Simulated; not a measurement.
# How methods differ on [PO2]+ (SMILES O=[P+]=O)

The species is [PO2]+ (3 atoms), meant as a singlet with charge +1. As SMILES, `O=[P+]=O`. The coordinates come from a GFN2-xTB relaxation.

```xyz
3

O     0.7923    1.0259    0.5482
P     0.0002   -0.0002    0.0003
O    -0.7925   -1.0257   -0.5485
```

Each level gives the vertical ionisation energy (to the doublet dication) (eV). The values are calculated.

```
         level                   kind  program  value (eV)  less FCI/STO-3G  CPU time (all runs)
  SVWN5/STO-3G                    LDA  unnamed       20.05            +1.81                4.5 s
    PBE/STO-3G                    GGA  unnamed       19.86            +1.62                8.8 s
 r2SCAN/STO-3G               meta-GGA  unnamed       19.86            +1.62                 50 s
 B2PLYP/STO-3G          double hybrid  unnamed       19.70            +1.46                 67 s
    MP2/STO-3G    perturbation theory  unnamed       19.94            +1.70               0.52 s
CCSD(T)/STO-3G  coupled cluster or CI  unnamed       18.44            +0.20               0.86 s
   CCSD/STO-3G  coupled cluster or CI  unnamed       17.71            -0.53               0.81 s
    FCI/STO-3G     exact in the basis  unnamed       18.24             0.00                4.6 s
```

FCI/STO-3G is exact within its basis and frozen core, so for wave-function methods in that basis the difference is their error; functionals converge differently with the basis, so for them it is only a difference. The values span 17.71 to 20.05 eV. Spin contamination of the reference (⟨S²⟩ at least 0.1 too high) touches B2PLYP/STO-3G, MP2/STO-3G, CCSD(T)/STO-3G, CCSD/STO-3G. All rows use very small basis sets, so none should be taken for the real molecule's value. CPU times are rough (shared hosts).

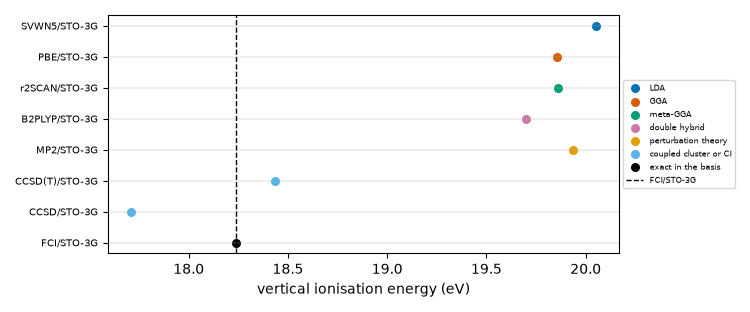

The values of the table, level by level.

Timing: 16 timed runs behind this (inputs of 3 atoms) needed 0.12 to 66 s of wall time each (median 0.85 s), on one thread of Arm Neoverse V1. Launch command of the longest: `dft run molecule.yaml --threads 1 --pin off --max-ram 2610MiB --events-out events.jsonl --progress --plain --runs-dir runs`. The machines were shared, and the program was a development build.
